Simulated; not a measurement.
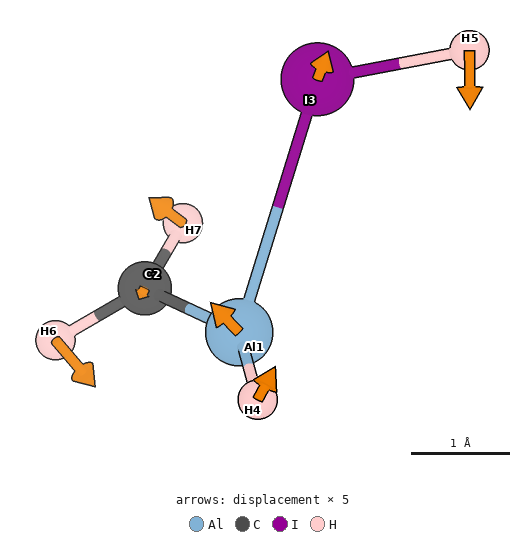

A relaxation of CH4AlI. The starting structure is drawn; orange arrows show the displacements, 5 times their true length. The two geometries are superimposed by the best rigid fit.

The picture is a ball-and-stick view, seen from a free direction.

Method: RKS PBE0-D4/def2-TZVP.

Input file:
```yaml
crystal:
  periodic: [false, false, false]
  atoms:
    - {symbol: Al, position_ang: [-0.504036, -0.387430, -0.140800]}
    - {symbol: C, position_ang: [0.338886, 0.759851, 1.008833]}
    - {symbol: I, position_ang: [1.470457, -2.194709, 0.389205]}
    - {symbol: H, position_ang: [-1.780851, -1.141451, -0.716775]}
    - {symbol: H, position_ang: [1.941401, -3.218317, -0.871187]}
    - {symbol: H, position_ang: [-0.193167, 1.545935, 1.576922]}
    - {symbol: H, position_ang: [1.436348, 0.881183, 1.028992]}
basis:
  gaussian: {orbitals: def2-TZVP}
hamiltonian: {xc: pbe0, dispersion: d4}
relax: {f_tol: 0.005, max_steps: 200}
```

Run as
```bash
dft run in.yaml --threads 2 --pin off --events-out ev --progress --plain --max-ram 4352MiB
```

Describe the change and its energy.

The largest move after the best rigid fit is that of H6, 0.15 Å. By element the largest moves are H 0.15 Å, Al 0.09 Å, I 0.07 Å, C 0.03 Å. Near-neighbour distances that change, for instance: I3–H5 1.691 → 1.637 Å, Al1–C2 1.830 → 1.803 Å, Al1–I3 2.729 → 2.752 Å, C2–H6 1.106 → 1.087 Å. Bond angles that change, for instance: Al1–I3–H5 117.2° → 112.7°, C2–Al1–I3 87.7° → 90.9°, C2–Al1–H4 153.4° → 156.6°. The energy falls by 0.043 eV in 10 accepted moves (14 points after the start). The largest force component goes from 0.58 to 0.0017 eV/Å. The line search rejected the trial steps at points 2, 7, 9, 12 of the run, counted from 0. The run took 26 s on 2 threads of Intel Xeon 6975P-C (shared host).
